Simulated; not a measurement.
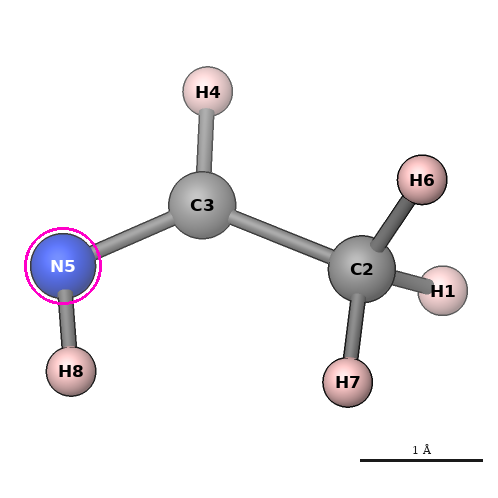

Orthographic view. Distant atoms are faded towards the background colour. Computed geometry: PBE0-D4/def2-TZVP optimisation.

> Name the neighbours of the circled atom.

The circled atom is N5; it is bonded to C3, H8.

> What is the shortest path along bonds from the circled atom to H7?

N5–C3–C2–H7, 3 bonds; through space the two are 2.67 Å apart.

> Of H1 and C2, which is nearer the viewer?

C2; the bond to H1 points away from the viewer, so it looks shorter than its 1.09 Å.

Timing: the PBE0-D4/def2-TZVP relaxation behind this (8 atoms in its input) took 5.5 s on 4 threads (processor not recorded). The program was a development build.
